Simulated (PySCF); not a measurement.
## Electronic structure of C$_{2}$H$_{8}$AuO$_{2}$ (charge +1) in real space

```json
{"atom": "Au", "x (Å)": "0.0136", "y (Å)": "0.0000", "z (Å)": "0.0000"}
{"atom": "O", "x (Å)": "0.0533", "y (Å)": "-0.1091", "z (Å)": "2.0529"}
{"atom": "H", "x (Å)": "-0.6793", "y (Å)": "-0.5910", "z (Å)": "2.4614"}
{"atom": "C", "x (Å)": "0.5310", "y (Å)": "0.9453", "z (Å)": "2.9143"}
{"atom": "H", "x (Å)": "0.7135", "y (Å)": "0.5217", "z (Å)": "3.9106"}
{"atom": "H", "x (Å)": "1.4767", "y (Å)": "1.3030", "z (Å)": "2.4932"}
{"atom": "H", "x (Å)": "-0.1982", "y (Å)": "1.7659", "z (Å)": "2.9657"}
{"atom": "O", "x (Å)": "0.0533", "y (Å)": "0.1091", "z (Å)": "-2.0529"}
{"atom": "H", "x (Å)": "-0.6793", "y (Å)": "0.5910", "z (Å)": "-2.4614"}
{"atom": "C", "x (Å)": "0.5310", "y (Å)": "-0.9453", "z (Å)": "-2.9143"}
{"atom": "H", "x (Å)": "0.7135", "y (Å)": "-0.5217", "z (Å)": "-3.9106"}
{"atom": "H", "x (Å)": "1.4767", "y (Å)": "-1.3030", "z (Å)": "-2.4932"}
{"atom": "H", "x (Å)": "-0.1982", "y (Å)": "-1.7659", "z (Å)": "-2.9657"}
```

Core potentials replace the inner electrons of Au.

All numbers below come from PySCF, RKS PBE0, Au def2-SVP with ECP60, O def2-SVP, H def2-SVP, C def2-SVP; non-relativistic Hamiltonian with scalar-relativistic core potentials where named; density fitting.

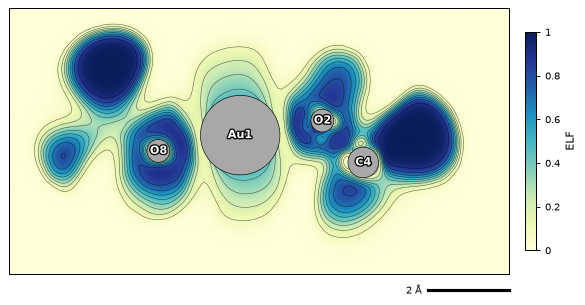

Figure 1. ELF on the plane of atoms Au1, O2 and C4. Grey discs cover the atomic cores.

> Interpret the plot.

The section cuts through Au, O and C sites.
C–O (1.44 Å): the ELF peaks at about 0.85 between the atoms; a shared but strongly polarised pair.
Au–O (2.06 Å): the ELF peaks at about 0.85 in the valence shell of O, 0.6 Å from its nucleus, and drops to about 0.15 between the two atoms.

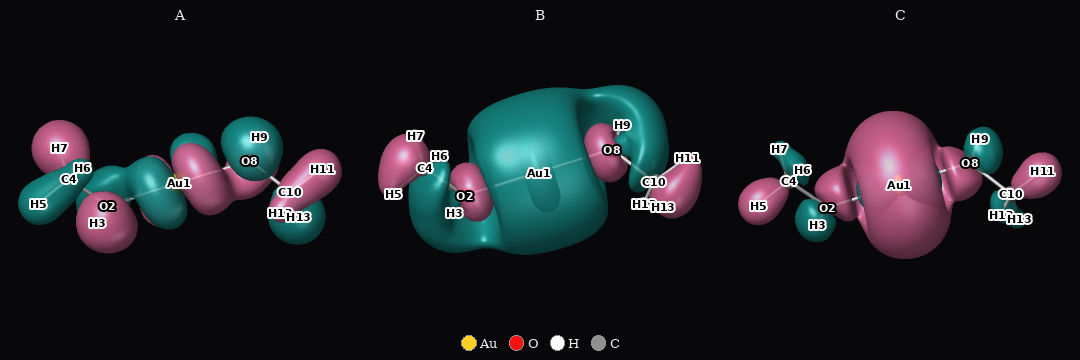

Figure 2. Three frontier orbitals at ±0.06 Å⁻³ᐟ² (teal and pink are the two phases), in no order.

> Order the three orbitals by energy and name them.

A is the HOMO−1 (−13.06 eV). Its weight (Hirshfeld) is mainly on Au1 (about 50 %), O2 (about 15 %) and O8 (about 15 %). C is the HOMO (−12.46 eV). It lies mainly on Au1 (about 85 %). B is the LUMO (−5.75 eV). Its weight (Hirshfeld) is mainly on Au1 (about 60 %), O2 (about 10 %) and O8 (about 10 %).

> What is the HOMO–LUMO gap?

6.71 eV between the orbital energies.

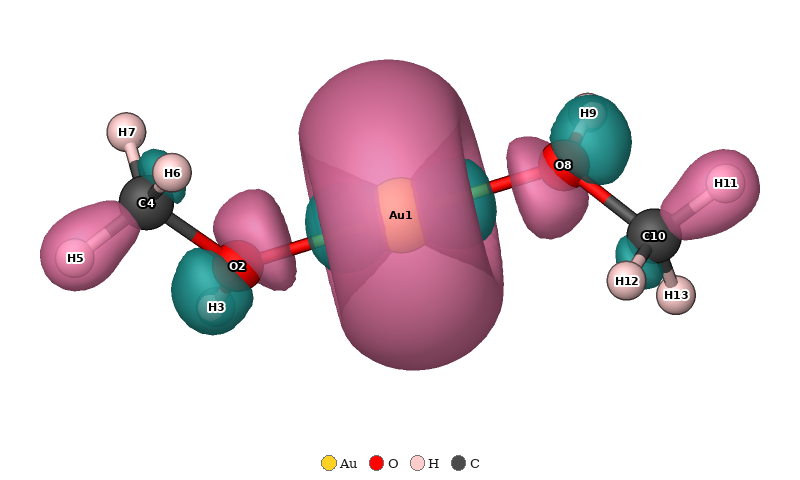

Figure 3. One frontier orbital at ±0.08 Å⁻³ᐟ² (teal and pink are the two phases), seen across its widest extent.

> Which orbital is it: HOMO or LUMO?

The HOMO, at −12.46 eV. By Hirshfeld shares it lies mainly on Au1 (about 85 %).

Run time: the PySCF run behind this (13 atoms in its input) took 25 s (wall time) on 2 threads of Arm Neoverse V2. The host was shared with other jobs, which can slow a run.
